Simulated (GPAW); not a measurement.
# Work function of 2H-VSe2 monolayer at several levels, part 3 of 3

Aim: the work function of both faces of 2H-VSe2 monolayer, and its spread over functionals and bases.

GPAW 26.7.0; GPAW, PAW setups; layer in a repeated cell with vacuum, relaxation of atoms and in-plane cell (the session's first sound run).

So far, upper work function (eV): step 3 (the slab's potential, PBE, GPAW) 5.45; step 4 (self-consistent run: xc = "revPBE") 5.34; step 5 (self-consistent run: xc = "vdW-DF2", GPAW, PAW setups, GPAW) 5.74; step 6 (OptPBE vdW: xc = "optPBE-vdW", GPAW, PAW setups, GPAW) 5.65; step 7 (self-consistent run: xc = "RPBE") 5.33.

### Step 8. Self-consistent run: xc = "LDA"

Level of this step: GPAW, PAW setups; slab in vacuum (GPAW).

The same geometry under LDA, to see how far the functional moves the levels against the vacuum.

Contents of run.py:

```python
import json
import numpy as np
from ase import Atoms
from gpaw import GPAW, PW

slab = Atoms(
    ['Se', 'V', 'Se'],
    positions=[
        [-0.00000, 1.93042, 8.00000],
        [-0.00000, 0.00000, 9.60145],
        [-0.00000, 1.93042, 11.20290]],
    cell=[[3.34357, 0.0, 0.0], [-1.67179, 2.89561, 0.0], [0.0, 0.0, 19.2029]],
    pbc=[True, True, False],
    magmoms=[0.0, 1.0, 0.0])

slab.calc = GPAW(mode=PW(400), xc='LDA', kpts={'size': (12, 12, 1), 'gamma': True},
                 occupations={'name': 'fermi-dirac', 'width': 0.05}, nbands='160%',
                 convergence={'density': 1e-05}, maxiter=200,
                 poissonsolver={'dipolelayer': 'xy'},
                 symmetry={'tolerance': 1e-3}, txt='slab.txt')
result = {}
energy = slab.get_potential_energy()
fermi = slab.calc.get_fermi_level()
v = slab.calc.get_electrostatic_potential().mean((0, 1)) - fermi
n = slab.calc.get_pseudo_density().mean((0, 1))
L = slab.cell[2, 2]
z = np.arange(len(v)) * L / len(v)
low, high = slab.positions[:, 2].min(), slab.positions[:, 2].max()
below, above = np.interp([low - 5.8, high + 5.8], z, v)
slopes = [np.interp(x, z, np.gradient(v, z)) for x in (low - 5.8, high + 5.8)]
eps = np.array([[slab.calc.get_eigenvalues(k, s) for k in range(len(slab.calc.get_ibz_k_points()))]
                for s in range(slab.calc.get_number_of_spins())]) - fermi
top, bottom = eps[eps < 0].max(), eps[eps > 0].min()
dipole = slab.get_dipole_moment()[2]
print(f'energy {energy:.4f} eV, Fermi level {fermi:.4f} eV, dipole {dipole:.5f} e A')
print(f'potential 5.8 A off the faces, from the Fermi level: lower {below:.4f} eV, upper {above:.4f} eV')
print(f'slope of the potential there: lower {slopes[0]:.5f}, upper {slopes[1]:.5f} eV/A')
print(f'nearest levels on the mesh: {top:.4f} and {bottom:.4f} eV')
print('magnetic moment', round(slab.get_magnetic_moment(), 3))
result.update(energy=energy, fermi=fermi, dipole=dipole, below=below, above=above, slopes=slopes, edges=[top, bottom],
              z=z.tolist(), v=v.tolist(), n=n.tolist(), positions=slab.positions.tolist(),
              forces=slab.get_forces(apply_constraint=False).tolist(), moments=slab.get_magnetic_moments().tolist())
json.dump(result, open('result.json', 'w'))
```

On the command line:

```
> OMP_NUM_THREADS=1 OPENBLAS_NUM_THREADS=1 python run.py
```

What it wrote:

```text
energy -19.7432 eV, Fermi level -1.8510 eV, dipole 0.00015 e A
potential 5.8 A off the faces, from the Fermi level: lower 5.7521 eV, upper 5.7521 eV
slope of the potential there: lower -0.00002, upper 0.00002 eV/A
nearest levels on the mesh: -0.0034 and 0.0082 eV
magnetic moment 0.884
```

Elapsed: 45 s, on 1 thread of Arm Neoverse V2, shared host; peak memory 0.25 GiB.

This step gave:

* dipole along the normal: 1.49e-4 e·Å
* levels nearest the Fermi level on the mesh: -0.003418, 0.008236 eV from the Fermi level
* upper work function: 5.752 eV
* lower work function: 5.752 eV
* site moments: -0.03129, 0.8159, -0.03129 μB
* sum of the site moments: 0.7533 μB

Table of electrostatic potential energy of an electron (without an applied field's), less the Fermi level, planar mean by z:

```
z (Å)  electrostatic potential energy of an electron (without an applied field's), less the Fermi level, planar mean (eV)
    0                                                                                                                5.75
    1                                                                                                                5.75
    2                                                                                                                5.75
    3                                                                                                                5.75
    4                                                                                                                5.75
    5                                                                                                                5.75
    6                                                                                                                5.62
    7                                                                                                                3.04
    8                                                                                                               -19.3
    9                                                                                                               -4.72
   10                                                                                                               -7.69
   11                                                                                                               -15.9
   12                                                                                                               0.850
   13                                                                                                                5.51
   14                                                                                                                5.74
   15                                                                                                                5.75
   16                                                                                                                5.75
   17                                                                                                                5.75
   18                                                                                                                5.75
   19                                                                                                                5.75
```

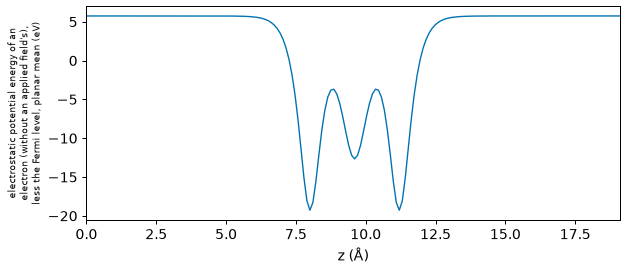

Electrostatic potential energy of an electron (without an applied field's), less the Fermi level, planar mean against z.

The upper face's work function is 5.752 eV, against 5.451 eV in the first plane-wave PBE run at this geometry.

### Step 9. Real-space grid: mode = "fd"

A real-space grid is a second complete basis, so it checks the plane-wave result.

run.py: that of step 8 with these lines changed.

```diff
@@ -3,3 +3,3 @@
 from ase import Atoms
-from gpaw import GPAW, PW
+from gpaw import GPAW
 
@@ -15,3 +15,3 @@
 
-slab.calc = GPAW(mode=PW(400), xc='LDA', kpts={'size': (12, 12, 1), 'gamma': True},
+slab.calc = GPAW(mode='fd', h=0.18, xc='PBE', kpts={'size': (12, 12, 1), 'gamma': True},
                  occupations={'name': 'fermi-dirac', 'width': 0.05}, nbands='160%',
```

What it wrote:

```text
energy -17.5831 eV, Fermi level -5.4523 eV, dipole 0.00000 e A
potential 5.8 A off the faces, from the Fermi level: lower 5.4523 eV, upper 5.4523 eV
slope of the potential there: lower -0.00001, upper 0.00001 eV/A
nearest levels on the mesh: -0.1109 and 0.1417 eV
magnetic moment 0.991
```

Wall time 2.8 min (1 thread); peak memory 0.63 GiB.

Numbers from this step:

```yaml
dipole_along_the_normal: 4.40e-6 e·Å
levels_nearest_the_fermi_level_on_the_mesh: -0.1109, 0.1417 eV from the Fermi level
upper_work_function: 5.452 eV
lower_work_function: 5.452 eV
site_moments: -0.05038, 0.9575, -0.05038 μB
sum_of_the_site_moments: 0.8568 μB
```

Electrostatic potential energy of an electron (without an applied field's), less the Fermi level, planar mean against z:

```
z (Å)  electrostatic potential energy of an electron (without an applied field's), less the Fermi level, planar mean (eV)
    0                                                                                                                5.45
    1                                                                                                                5.45
    2                                                                                                                5.45
    3                                                                                                                5.45
    4                                                                                                                5.45
    5                                                                                                                5.44
    6                                                                                                                5.32
    7                                                                                                                2.76
    8                                                                                                               -19.6
    9                                                                                                               -5.09
   10                                                                                                               -8.10
   11                                                                                                               -16.2
   12                                                                                                               0.594
   13                                                                                                                5.20
   14                                                                                                                5.44
   15                                                                                                                5.45
   16                                                                                                                5.45
   17                                                                                                                5.45
   18                                                                                                                5.45
   19                                                                                                                5.45
```

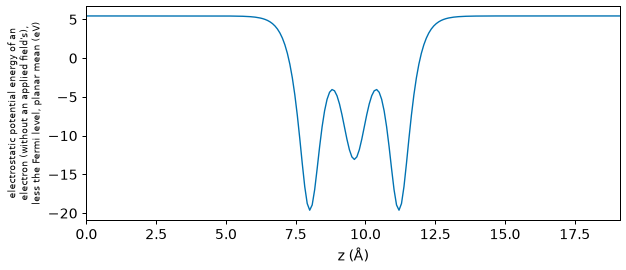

Electrostatic potential energy of an electron (without an applied field's), less the Fermi level, planar mean, plotted against z.

The upper face's work function is 5.452 eV, against 5.451 eV in the first plane-wave PBE run at this geometry.

### Step 10. Atomic orbitals: mode = "lcao"

Atom-centred orbitals end a few angstrom from the surface, which tests how much the density's tail matters.

run.py: that of step 9 with these lines changed.

```diff
@@ -15,4 +15,4 @@
 
-slab.calc = GPAW(mode='fd', h=0.18, xc='PBE', kpts={'size': (12, 12, 1), 'gamma': True},
-                 occupations={'name': 'fermi-dirac', 'width': 0.05}, nbands='160%',
+slab.calc = GPAW(mode='lcao', basis='dzp', h=0.18, xc='PBE', kpts={'size': (12, 12, 1), 'gamma': True},
+                 occupations={'name': 'fermi-dirac', 'width': 0.05}, nbands='120%',
                  convergence={'density': 1e-05}, maxiter=200,
```

What it wrote:

```text
energy -16.8719 eV, Fermi level -5.4097 eV, dipole 0.00000 e A
potential 5.8 A off the faces, from the Fermi level: lower 5.4097 eV, upper 5.4097 eV
slope of the potential there: lower 0.00000, upper -0.00000 eV/A
nearest levels on the mesh: -0.0991 and 0.1357 eV
magnetic moment 0.99
```

Wall time 2.1 min (1 thread); peak memory 0.29 GiB.

Numbers from this step:

| Property | Result |
| --- | --- |
| dipole along the normal | 4.41e-6 e·Å |
| levels nearest the Fermi level on the mesh | -0.09912, 0.1357 eV from the Fermi level |
| upper work function | 5.410 eV |
| lower work function | 5.410 eV |
| site moments | -0.05198, 0.9625, -0.05198 μB |
| sum of the site moments | 0.8586 μB |

The upper face's work function is 5.410 eV, against 5.451 eV in the first plane-wave PBE run at this geometry.

### Step 11. All levels side by side

Times are for 1 thread of Arm Neoverse V2, shared host. Results by setting:

```
no.         run  upper work function (eV)     time  memory (GiB)
  1          pw                     5.451     45 s          0.26
  2      revPBE                     5.338     44 s          0.26
  3     vdW DF2                     5.740     51 s          0.38
  4  optPBE vdW                     5.647     51 s          0.39
  5        RPBE                     5.333     45 s          0.26
  6         LDA                     5.752     45 s          0.25
  7          fd                     5.452  2.8 min          0.63
  8        lcao                     5.410  2.1 min          0.29
```

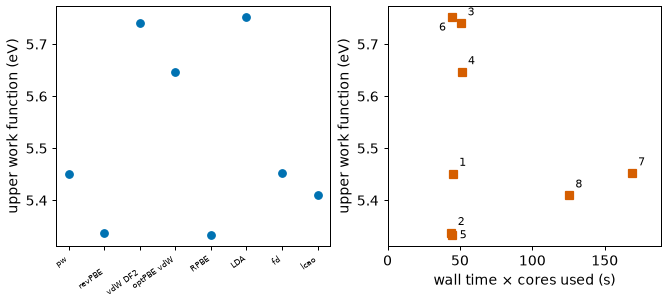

The series as plots; the last panel sets the first result against cost, with the runs numbered as in the table.

### Step 12. Side by side

Results and costs are gathered.

This step: comparison of work functions, dipole and cost (GPAW 26.7.0).

Ladder, by row:

```
      step  code  work function, upper (eV)  work function, lower (eV)  dipole (e Å)  wall time (s)  peak memory (GiB)  threads
        pw  GPAW                      5.451                      5.451       1.46e-4          45.17               0.26        1
    revPBE  GPAW                      5.338                      5.338       1.45e-4          44.16               0.26        1
   vdW-DF2  GPAW                       5.74                       5.74       1.46e-4          50.95               0.38        1
optPBE-vdW  GPAW                      5.647                      5.647       1.46e-4          51.26               0.39        1
      RPBE  GPAW                      5.333                      5.333       1.45e-4          44.69               0.26        1
       LDA  GPAW                      5.752                      5.752       1.49e-4          44.69               0.25        1
        fd  GPAW                      5.452                      5.452       4.40e-6          168.8               0.63        1
      lcao  GPAW                       5.41                       5.41       4.41e-6          125.4               0.29        1
```

### Step 13. What came out

- work function, both faces: 5.45 eV
- dipole along the normal: 1.5e-4 e Å, near the numerical noise

With plane waves and PBE the work function is 5.45 eV on the upper face and 5.45 eV on the lower. Over the sound runs of the table the upper face's work function spans 5.333 (RPBE) to 5.752 eV (LDA). One magnetic start was tried; another order may lie lower. The layer's cell and atoms come from the relaxation; spin-orbit coupling and temperature are left out.

[Logs are printed without paths, hosts, clocks, repeated set-up lines and the standing remarks that a program may print on its own settings, such as how far it seeks lower states.]

[Hosts, paths, dates, database ids (printed as entryN), source tags and the programs' standing remarks are cut or masked in the printed files.]
